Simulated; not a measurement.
**Run report: C$_{8}$O, geometry relaxation (part 1 of 2)**

C$_{8}$O (slab, 9 atoms in the cell), computed with DFT PBE+D3(BJ), scalar-relativistic, plane waves, PAW, PAW set soft_1, spin-polarised.

The input holds or restrains some coordinates.

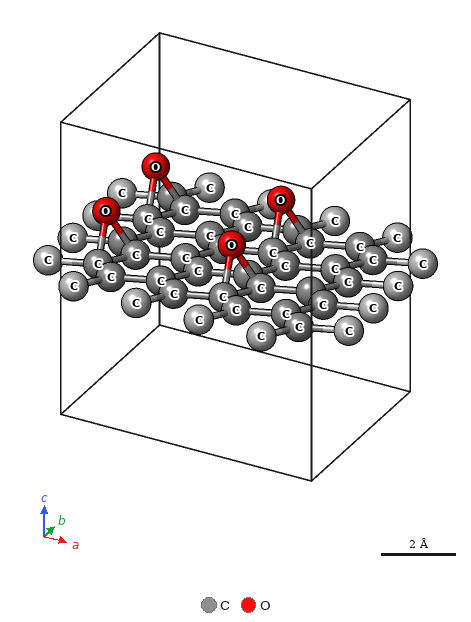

Fig. 1: The starting structure (ball-and-stick view of the 2 × 2 repeat of the cell, with the vacuum cut short, seen slightly off an axis; neighbours outside the cell are drawn fainter). Near neighbours in the crystal (not all of them lie inside the picture): C has 3 C at 1.42 Å and 1 O at 1.52 Å; C has 3 C at 1.42 Å; O has 2 C at 1.52 Å.

### Input
```yaml
crystal:
  lattice:
    - [4.9314011433, 1.0e-10, 0.0]
    - [-2.4657005717, 4.2707186663, 0.0]
    - [0.0, 0.0, 15.5]
  atoms:
    - { symbol: C, position: [0.1666666667, 0.3333333333, 0.2580645161] }
    - { symbol: C, position: [0.1666666667, 0.8333333333, 0.2580645161] }
    - { symbol: C, position: [0.6666666667, 0.3333333333, 0.2580645161] }
    - { symbol: C, position: [0.6666666667, 0.8333333333, 0.2580645161] }
    - { symbol: C, position: [0.3333333333, 0.1666666667, 0.2580645161] }
    - { symbol: C, position: [0.3333333333, 0.6666666667, 0.2580645161] }
    - { symbol: C, position: [0.8333333333, 0.1666666667, 0.2580645161] }
    - { symbol: C, position: [0.8333333333, 0.6666666667, 0.2580645161] }
    - { symbol: O, position: [0.1666666667, 0.5, 0.3408169306], spin: 2.0 }
basis:
  ecutwfc: 420
kpoints:
  mp_grid: { grid: [6, 6, 1] }
hamiltonian:
  xc: pbe
  pseudopotentials: { kind: paw, paw: { folder: soft_1 } }
  dispersion: d3bj
scf:
  occupations: { method: gaussian, width: 0.1 }
output:
  forces: true
  eigenvalues: true
  populations: true
magnetization:
  spin_polarized: true
relax:
  adjacent_minimum: "off"
  f_tol: 0.025
  max_steps: 16
  constraints: [{ sites: [0, 1, 2, 3, 4, 5, 6, 7] }, { sites: [8], fix: xy }]
efield:
  axis: 3
  dipole_correction: true
  ramp_width: 0.04
```

Machine: 1 thread of AMD EPYC (Zen 5), 32 GiB of memory available, shared host.

Launched with:
```bash
dft run input.yaml --threads 1 --pin off --max-ram 3072MiB --backend cpu --events-out ev --progress --plain --runs-dir out
```

### Log
```
Engine: dft, x86_64-unknown-linux-gnu
Pseudopotentials: kind: paw
Pseudopotential: C, paw, valence charge 4, recommended cutoff 420 eV (normal), [file]
Pseudopotential: O, paw, valence charge 6, recommended cutoff 420 eV (normal), [file]
Functional definition: PBE
  parameter kappa = 0.804
  parameter beta = 0.06672455060314922
  exchange = pbe_x(kappa = kappa, mu = beta*pi^2/3)
  correlation = pbe_c(beta = beta)
Crystal: 9 atoms, lattice volume = 326.440 Å³
Basis set: ecut = 420 eV, 6429 PW (Γ), exchange–correlation on 72×72×216 points (8 copies of the dense FFT grid, shifted against one another)
Bands: 29, of which v1, the nominal top of the filled ones, is band 19 counted from 1 (18 counted from 0)
Symmetry: 2 space group operations
k-points: 13 of 36 (time reversal used)
Non-local potential: C, projectors of the file, l = 0: 2, l = 1: 2, l = 2: 1
Non-local potential: O, projectors of the file, l = 0: 2, l = 1: 2, l = 2: 1
PAW form: soft (Blöchl's): semilocal exchange-correlation on the pseudo side does not see the compensation charge
PAW one-centre angular grid: C, 110 points (default); XC on 64 Gauss nodes
PAW one-centre angular grid: O, 110 points (default); XC on 64 Gauss nodes
Initial density: superposition of atomic densities (neutral atoms: chi_scale 0, normalization atom)
Starting moments: Σ|m| = 2 μB on 1 of 9 sites
Initial wavefunctions: pseudopotential atomic-orbital guess
Functional: x = pbe(κ = 0.804, μ = 0.2195149727645171), c = pbe(β = 0.06672455060314922)
SCF iter   1: F=—  HF=-2573.756864 eV  |F-HF|=—  |Δ(HF+E_count)|=         —  Δρ=4.51e-2 (↑3.77e-2 ↓4.51e-2)  dr2=1.05e1  dr2_m=2.20e0  M=0.110 μB ∫|m|=0.645 μB  β_m=0.30  ethr=3.10e-3  p=-0.000 e·Å  D=-5.46e-7 V/Å  ΔV_dip=0.00 eV  dr2_dipole=2.24e-2  V_vac-E_F(+/−)=8.26/8.26 eV  ⟨swp⟩=8.8  Hψ=4572  notcnv=0  defer=27
efield: sawtooth ramp at fractional position 0.7794 (placed from the atoms, in the widest stretch of the axis that holds none; the zero of the levels goes with the place), width 0.0400; the density the first Hamiltonian is built on has a dipole p = -0.000 e·Å; the dipole correction subtracts the counter field D = -5.46e-7 V/Å, which shifts the + side's vacuum level by +0.00 eV against the − side's; the planar-averaged density in the ramp window peaks in size at 6.7e-7 e/Å³
preconditioner: auto → Resta (q_TF=auto, 1.906 Å⁻¹)  ε∞=1.6  [insulator: Δε(μ)=0.274 eV  Ē_g=15.944 eV  σ=0.100 eV  W_gap=0.94  n_scr=38 (ndim 8)  ℏωp=12.5 eV  f_vac=0.702  D(μ)=0.16/eV (n_scr^D=0)  ε∞_Penn≈1.6  vacuum switching on, ρ_ref=1.8e-2 e/Å³]
spin=Collinear: Resta preconditioning applied to the charge; magnetization (m = ρ↑ − ρ↓) channel mixes plain (no charge-response kernel on spin).
SCF iter   2: F=—  HF=-2571.558450 eV  |F-HF|=—  |Δ(HF+E_count)|=    2.20e0  Δρ=3.11e-2 (↑2.71e-2 ↓3.11e-2)  dr2=4.13e0  dr2_m=1.32e0  M=0.081 μB ∫|m|=0.511 μB  β_m=0.30  ethr=3.10e-3  p=-0.061 e·Å  D=-3.41e-2 V/Å  ΔV_dip=0.53 eV  dr2_dipole=6.37e-3  V_vac-E_F(+/−)=7.21/6.68 eV  ⟨swp⟩=2.4  Hψ=1577  notcnv=0  defer=124  κ⁻¹=1.0e0(r=1)
preconditioner: auto → LDOS  [metal: Δε(μ)=0.085 eV  Ē_g=15.865 eV  σ=0.100 eV  W_gap=0.45  n_scr=38 (ndim 8)  ℏωp=12.7 eV  f_vac=0.714  D(μ)=0.53/eV (n_scr^D=2)]
spin=Collinear: LDOS preconditioning applied to the charge; magnetization (m = ρ↑ − ρ↓) channel mixes plain (no charge-response kernel on spin).
SCF iter   3: F=—  HF=-2570.263873 eV  |F-HF|=—  |Δ(HF+E_count)|=    1.29e0  Δρ=1.81e-2 (↑1.81e-2 ↓1.54e-2)  dr2=1.01e-1  dr2_m=7.91e-1  M=0.027 μB ∫|m|=0.420 μB  β_m=0.30  ethr=3.10e-3  p=-0.155 e·Å  D=-8.60e-2 V/Å  ΔV_dip=1.33 eV  dr2_dipole=9.33e-4  V_vac-E_F(+/−)=5.50/4.17 eV  ⟨swp⟩=4.4  Hψ=2247  notcnv=0  defer=123  κ⁻¹=4.0e-3(r=2)
SCF iter   4: F=—  HF=-2570.413122 eV  |F-HF|=—  |Δ(HF+E_count)|=   1.49e-1  Δρ=1.28e-2 (↑1.26e-2 ↓1.28e-2)  dr2=1.70e-2  dr2_m=4.73e-1  M=0.010 μB ∫|m|=0.336 μB  β_m=0.30  ethr=2.65e-4  p=-0.148 e·Å  D=-8.21e-2 V/Å  ΔV_dip=1.27 eV  dr2_dipole=6.74e-4  V_vac-E_F(+/−)=5.48/4.21 eV  ⟨swp⟩=2.6  Hψ=1277  notcnv=0  defer=113  κ⁻¹=1.8e-3(r=3)
SCF iter   5: F=—  HF=-2570.505107 eV  |F-HF|=—  |Δ(HF+E_count)|=   9.20e-2  Δρ=9.96e-3 (↑9.51e-3 ↓9.96e-3)  dr2=9.13e-3  dr2_m=2.80e-1  M=0.004 μB ∫|m|=0.272 μB  β_m=0.30  ethr=4.48e-5  p=-0.154 e·Å  D=-8.54e-2 V/Å  ΔV_dip=1.32 eV  dr2_dipole=3.91e-4  V_vac-E_F(+/−)=5.51/4.19 eV  ⟨swp⟩=2.3  Hψ=1129  notcnv=0  defer=107  κ⁻¹=2.5e-4(r=4)
SCF iter   6: F=—  HF=-2570.558413 eV  |F-HF|=—  |Δ(HF+E_count)|=   5.33e-2  Δρ=7.49e-3 (↑7.42e-3 ↓7.49e-3)  dr2=2.23e-4  dr2_m=1.66e-1  M=0.001 μB ∫|m|=0.219 μB  β_m=0.30  ethr=2.40e-5  p=-0.165 e·Å  D=-9.13e-2 V/Å  ΔV_dip=1.42 eV  dr2_dipole=2.84e-7  V_vac-E_F(+/−)=5.57/4.15 eV  ⟨swp⟩=2.2  Hψ=1297  notcnv=0  defer=107  κ⁻¹=1.4e-5(r=5)
SCF iter   7: F=—  HF=-2570.589178 eV  |F-HF|=—  |Δ(HF+E_count)|=   3.08e-2  Δρ=5.85e-3 (↑5.71e-3 ↓5.85e-3)  dr2=1.08e-4  dr2_m=9.99e-2  M=0.001 μB ∫|m|=0.177 μB  β_m=0.30  ethr=5.87e-7  p=-0.164 e·Å  D=-9.10e-2 V/Å  ΔV_dip=1.41 eV  dr2_dipole=3.84e-6  V_vac-E_F(+/−)=5.57/4.16 eV  ⟨swp⟩=3.2  Hψ=1485  notcnv=0  defer=107
Mixer restart at iter 7: flushing history
spin-set hold released at iteration 7 (site moments contracting): the magnetisation degrees of freedom join the quasi-Newton model from the next iteration; the mixer history was flushed
SCF iter   8: F=—  HF=-2570.607370 eV  |F-HF|=—  |Δ(HF+E_count)|=   1.82e-2  Δρ=4.53e-3 (↑4.46e-3 ↓4.53e-3)  dr2=3.76e-5  dr2_m=6.04e-2  M=0.000 μB ∫|m|=0.142 μB  β_m=0.62  ethr=2.83e-7  p=-0.165 e·Å  D=-9.12e-2 V/Å  ΔV_dip=1.41 eV  dr2_dipole=6.99e-7  V_vac-E_F(+/−)=5.57/4.15 eV  ⟨swp⟩=3.1  Hψ=1495  notcnv=0  defer=107
density mixer auto → msr1: a metal under ldos (density of states about μ 0.30 of a free-electron gas's, 38 screened modes)
SCF iter   9: F=—  HF=-2570.635360 eV  |F-HF|=—  |Δ(HF+E_count)|=   2.80e-2  Δρ=4.28e-4 (↑3.85e-4 ↓4.28e-4)  dr2=3.93e-5  dr2_m=4.93e-4  M=0.000 μB ∫|m|=0.021 μB  β_m=0.82  ethr=4.11e-8  p=-0.164 e·Å  D=-9.09e-2 V/Å  ΔV_dip=1.41 eV  dr2_dipole=4.42e-6  V_vac-E_F(+/−)=5.56/4.15 eV  ⟨swp⟩=23.0  Hψ=7024  notcnv=0
SCF iter  10: F=—  HF=-2570.635798 eV  |F-HF|=—  |Δ(HF+E_count)|=   4.38e-4  Δρ=1.47e-4 (↑1.47e-4 ↓6.86e-5)  dr2=1.38e-4  dr2_m=2.48e-5  M=0.000 μB ∫|m|=0.005 μB  β_m=0.81  ethr=9.91e-8  p=-0.167 e·Å  D=-9.24e-2 V/Å  ΔV_dip=1.43 eV  dr2_dipole=1.69e-5  V_vac-E_F(+/−)=5.56/4.13 eV  ⟨swp⟩=3.0  Hψ=1662  notcnv=0
SCF iter  11: F=—  HF=-2570.635811 eV  |F-HF|=—  |Δ(HF+E_count)|=   1.30e-5  Δρ=1.01e-4 (↑4.88e-5 ↓1.01e-4)  dr2=1.07e-4  dr2_m=5.77e-6  M=0.000 μB ∫|m|=0.003 μB  β_m=0.68  ethr=9.91e-8  p=-0.164 e·Å  D=-9.07e-2 V/Å  ΔV_dip=1.41 eV  dr2_dipole=1.23e-5  V_vac-E_F(+/−)=5.55/4.15 eV  ⟨swp⟩=3.3  Hψ=1454  notcnv=0
SCF iter  12: F=—  HF=-2570.635797 eV  |F-HF|=—  |Δ(HF+E_count)|=   1.36e-5  Δρ=2.56e-5 (↑1.34e-5 ↓2.56e-5)  dr2=7.10e-6  dr2_m=6.36e-7  M=0.000 μB ∫|m|=0.001 μB  β_m=0.58  ethr=4.11e-8  p=-0.165 e·Å  D=-9.12e-2 V/Å  ΔV_dip=1.41 eV  dr2_dipole=8.75e-7  V_vac-E_F(+/−)=5.56/4.14 eV  ⟨swp⟩=9.3  Hψ=4006  notcnv=0
SCF iter  13: F=—  HF=-2570.635796 eV  |F-HF|=—  |Δ(HF+E_count)|=   1.09e-6  Δρ=6.88e-6 (↑5.07e-6 ↓6.88e-6)  dr2=1.12e-7  dr2_m=9.71e-8  M=0.000 μB ∫|m|=0.000 μB  β_m=0.79  ethr=1.87e-8  p=-0.165 e·Å  D=-9.14e-2 V/Å  ΔV_dip=1.42 eV  dr2_dipole=1.17e-8  V_vac-E_F(+/−)=5.56/4.14 eV  ⟨swp⟩=9.1  Hψ=3408  notcnv=0
SCF iter  14: F=-2570.635796 eV  HF=-2570.635796 eV  |F-HF|=2.16e-8  |Δ(HF+E_count)|=   1.20e-7  Δρ=1.91e-6 (↑1.91e-6 ↓1.27e-6)  dr2=3.47e-8  dr2_m=3.11e-9  M=0.000 μB ∫|m|=0.000 μB  ethr=2.95e-10  p=-0.165 e·Å  D=-9.14e-2 V/Å  ΔV_dip=1.42 eV  dr2_dipole=4.54e-10  V_vac-E_F(+/−)=5.56/4.14 eV  ⟨swp⟩=6.0  Hψ=2498  notcnv=0
WARN: the starting moments were not kept: the SCF closed with an absolute magnetisation of 8.6e-5 μB, where they sum to 2 μB in size (1 site). That is at most 0.1 of that sum. Measured as dr2_m measures the in/out step, that magnetisation stands 9.0e-10 eV from none, at or under the dr2_threshold of 1.6e-5 eV: it is no larger than a step whose dr2_m would equal this threshold. The system may hold no moment; this SCF shows only that its start led to no more than that. To try another start: raise the starting moments (crystal.atoms[].spin, magnetization.per_species, magnetization.initial_magnetization, or on a non-collinear deck that types none of these the spinor_matrix: blocks that start its atoms; where the total moment is fixed, keep their sum and leave initial_magnetization as it is; typed ones take the place of any that the run laid by itself, positive ones on a crystal's lanthanoids without a Hubbard term where scf.initial_density.shell_occupations: [] is typed) or, if the notice of its spin-set hold's release reads "site moments contracting" or "site moments show no strong build", lengthen the hold (scf.mixing.spin_hold: { on: { confirm: 4 } }). Each may lead to a state that holds a moment. A second SCF, from the converged charge density, with the starting moments and any scf.initial_density.shell_occupations laid on it anew, would have followed, and was not run: the deck does not ask for one (magnetization.retry_lost_moments is false, the default). To let it run, set magnetization.retry_lost_moments: true and run the deck again, where that key's refused combinations let it; where memory then withholds it, that run's warning says so.
SCF 1 converged in 14 iterations: F = -2570.635796 eV  dr2 = 3.47e-8
  greatest PAW one-centre occupation: 0.885 electrons in one spin orbital (limit 2), on the O atom at site 8 (counted from 0), in its partial waves of l = 0
relax step   1: F+E_penalty+E_count = -2570.63579612 eV  Δ(F+E_penalty+E_count) = +0.000e0 eV  max|allowed force component| = 2.512e0 eV/Å  Δτ_max = 0.0000 Å  (14 SCF iters, dr2 threshold 1.56e-5 eV, accepted)
Initial density: handed on by an earlier stage of this run
Starting moments: Σ|m| = 2 μB on 1 of 9 sites; this step starts from the density that it was given
Initial wavefunctions: those handed on with the density
iter 1 solved again at ethr=3.00e-5 eV; its pass at ethr=3.10e-3 eV (dr2=1.14e-2 eV) is discarded
SCF iter   1: F=—  HF=-2570.701151 eV  |F-HF|=—  |Δ(HF+E_count)|=         —  Δρ=3.20e-3 (↑2.31e-3 ↓3.20e-3)  dr2=1.12e-2  dr2_m=1.51e-2  M=-0.000 μB ∫|m|=0.023 μB  β_m=0.30  ethr=3.00e-5  p=-0.165 e·Å  D=-9.14e-2 V/Å  ΔV_dip=1.42 eV  dr2_dipole=1.68e-4  V_vac-E_F(+/−)=5.57/4.16 eV  ⟨swp⟩=2.0  Hψ=2635  notcnv=0  defer=108
efield: sawtooth ramp at fractional position 0.7794 (handed on by an earlier solve), width 0.0400; the density the first Hamiltonian is built on has a dipole p = -0.165 e·Å; the dipole correction subtracts the counter field D = -9.14e-2 V/Å, which shifts the + side's vacuum level by +1.42 eV against the − side's; the planar-averaged density in the ramp window peaks in size at 3.8e-7 e/Å³
preconditioner: auto → Resta (q_TF=auto, 1.906 Å⁻¹)  ε∞=1.7  [insulator: Δε(μ)=0.477 eV  Ē_g=14.766 eV  σ=0.100 eV  W_gap=1.00  n_scr=38 (ndim 8)  ℏωp=12.7 eV  f_vac=0.728  D(μ)=0.00/eV (n_scr^D=0)  ε∞_Penn≈1.7  vacuum switching on, ρ_ref=1.6e-2 e/Å³]
spin=Collinear: Resta preconditioning applied to the charge; magnetization (m = ρ↑ − ρ↓) channel mixes plain (no charge-response kernel on spin).
SCF iter   2: F=—  HF=-2570.704418 eV  |F-HF|=—  |Δ(HF+E_count)|=   3.27e-3  Δρ=2.20e-3 (↑1.64e-3 ↓2.20e-3)  dr2=3.64e-3  dr2_m=8.30e-3  M=-0.000 μB ∫|m|=0.018 μB  β_m=0.30  ethr=2.95e-5  p=-0.170 e·Å  D=-9.41e-2 V/Å  ΔV_dip=1.46 eV  dr2_dipole=1.64e-4  V_vac-E_F(+/−)=5.62/4.16 eV  ⟨swp⟩=2.0  Hψ=928  notcnv=0  defer=108  κ⁻¹=1.0e0(r=1)
density mixer auto → broyden: gapped, with many states about μ (density of states about μ 0.31 of a free-electron gas's, 38 screened modes)
SCF iter   3: F=—  HF=-2570.708630 eV  |F-HF|=—  |Δ(HF+E_count)|=   4.21e-3  Δρ=9.78e-4 (↑9.03e-4 ↓9.78e-4)  dr2=5.62e-4  dr2_m=2.19e-3  M=-0.000 μB ∫|m|=0.009 μB  β_m=0.30  ethr=9.59e-6  p=-0.179 e·Å  D=-9.90e-2 V/Å  ΔV_dip=1.53 eV  dr2_dipole=2.19e-5  V_vac-E_F(+/−)=5.67/4.14 eV  ⟨swp⟩=2.0  Hψ=1112  notcnv=0  defer=108  κ⁻¹=4.1e-1(r=2)
SCF iter   4: F=—  HF=-2570.710049 eV  |F-HF|=—  |Δ(HF+E_count)|=   1.42e-3  Δρ=4.06e-4 (↑4.06e-4 ↓2.81e-4)  dr2=1.37e-4  dr2_m=3.15e-4  M=-0.000 μB ∫|m|=0.004 μB  β_m=0.30  ethr=1.48e-6  p=-0.179 e·Å  D=-9.94e-2 V/Å  ΔV_dip=1.54 eV  dr2_dipole=1.11e-5  V_vac-E_F(+/−)=5.69/4.15 eV  ⟨swp⟩=2.1  Hψ=1142  notcnv=0  defer=108  κ⁻¹=2.6e-2(r=3)
SCF iter   5: F=—  HF=-2570.710214 eV  |F-HF|=—  |Δ(HF+E_count)|=   1.65e-4  Δρ=9.53e-5 (↑9.53e-5 ↓4.44e-5)  dr2=1.78e-5  dr2_m=8.85e-6  M=0.000 μB ∫|m|=0.001 μB  β_m=0.30  ethr=3.62e-7  p=-0.177 e·Å  D=-9.82e-2 V/Å  ΔV_dip=1.52 eV  dr2_dipole=5.28e-9  V_vac-E_F(+/−)=5.68/4.15 eV  ⟨swp⟩=2.0  Hψ=1181  notcnv=0  defer=108  κ⁻¹=7.0e-4(r=4)
iter 6 did not close the SCF: its close was put off for a magnetic moment that had not settled (scf_convergence_deferred on its scf_iter line)
SCF iter   6: F=-2570.710214 eV  HF=-2570.710213 eV  |F-HF|=2.22e-7  |Δ(HF+E_count)|=   6.36e-7  Δρ=2.56e-5 (↑2.56e-5 ↓1.94e-5)  dr2=1.27e-6  dr2_m=5.10e-7  M=0.000 μB ∫|m|=0.000 μB  β_m=0.30  ethr=4.68e-8  p=-0.177 e·Å  D=-9.82e-2 V/Å  ΔV_dip=1.52 eV  dr2_dipole=5.00e-9  V_vac-E_F(+/−)=5.67/4.15 eV  ⟨swp⟩=14.7  Hψ=3966  notcnv=0  κ⁻¹=4.2e-5(r=5)
iter 7 did not close the SCF: its close was put off for a magnetic moment that had not settled (scf_convergence_deferred on its scf_iter line)
SCF iter   7: F=-2570.710214 eV  HF=-2570.710214 eV  |F-HF|=2.37e-7  |Δ(HF+E_count)|=   4.30e-7  Δρ=1.31e-5 (↑1.31e-5 ↓1.05e-5)  dr2=2.74e-7  dr2_m=1.90e-7  M=0.000 μB ∫|m|=0.000 μB  β_m=0.30  ethr=3.33e-9  p=-0.177 e·Å  D=-9.81e-2 V/Å  ΔV_dip=1.52 eV  dr2_dipole=8.22e-10  V_vac-E_F(+/−)=5.67/4.15 eV  ⟨swp⟩=4.2  Hψ=2586  notcnv=0  κ⁻¹=2.1e-5(r=6)
SCF iter   8: F=-2570.710214 eV  HF=-2570.710214 eV  |F-HF|=2.81e-8  |Δ(HF+E_count)|=   3.03e-7  Δρ=4.02e-6 (↑4.02e-6 ↓3.62e-6)  dr2=1.57e-8  dr2_m=3.12e-8  M=0.000 μB ∫|m|=0.000 μB  ethr=7.22e-10  p=-0.177 e·Å  D=-9.81e-2 V/Å  ΔV_dip=1.52 eV  dr2_dipole=1.05e-10  V_vac-E_F(+/−)=5.67/4.15 eV  ⟨swp⟩=3.2  Hψ=2516  notcnv=0
the starting moments were not kept: the SCF closed with an absolute magnetisation of 1.0e-4 μB, where they sum to 2 μB in size (1 site). That is at most 0.1 of that sum. Measured as dr2_m measures the in/out step, that magnetisation stands 5.0e-9 eV from none, at or under the dr2_threshold of 1.0e-4 eV: it is no larger than a step whose dr2_m would equal this threshold.
SCF 2 converged in 8 iterations: F = -2570.710214 eV  dr2 = 1.57e-8
[... from here on the iterations of each SCF are left out, up to the last one ...]
relax step   2: F+E_penalty+E_count = -2570.71021407 eV  Δ(F+E_penalty+E_count) = -7.442e-2 eV  max|allowed force component| = 1.756e0 eV/Å  Δτ_max = 0.0350 Å  (8 SCF iters, dr2 threshold 1.00e-4 eV, accepted)
efield: sawtooth ramp at fractional position 0.7794 (handed on by an earlier solve), width 0.0400; the density the first Hamiltonian is built on has a dipole p = -0.177 e·Å; the dipole correction subtracts the counter field D = -9.81e-2 V/Å, which shifts the + side's vacuum level by +1.52 eV against the − side's; the planar-averaged density in the ramp window peaks in size at 3.3e-7 e/Å³
preconditioner: auto → Resta (q_TF=auto, 1.906 Å⁻¹)  ε∞=1.8  [insulator: Δε(μ)=0.430 eV  Ē_g=14.583 eV  σ=0.100 eV  W_gap=1.00  n_scr=38 (ndim 8)  ℏωp=12.7 eV  f_vac=0.726  D(μ)=0.01/eV (n_scr^D=0)  ε∞_Penn≈1.8  vacuum switching on, ρ_ref=1.5e-2 e/Å³]
spin=Collinear: Resta preconditioning applied to the charge; magnetization (m = ρ↑ − ρ↓) channel mixes plain (no charge-response kernel on spin).
density mixer auto → broyden: gapped, with many states about μ (density of states about μ 0.36 of a free-electron gas's, 38 screened modes)
the starting moments were not kept: the SCF closed with an absolute magnetisation of 6.7e-5 μB, where they sum to 2 μB in size (1 site). That is at most 0.1 of that sum. Measured as dr2_m measures the in/out step, that magnetisation stands 2.5e-9 eV from none, at or under the dr2_threshold of 1.0e-4 eV: it is no larger than a step whose dr2_m would equal this threshold.
SCF 3 converged in 10 iterations: F = -2570.794673 eV  dr2 = 3.17e-8
```

The PBE+D3(BJ) relaxation behind this (9 atoms in its input) took 44 s on one thread of AMD EPYC 9R45 (Zen 5). The machine was shared, and the program was a development build.
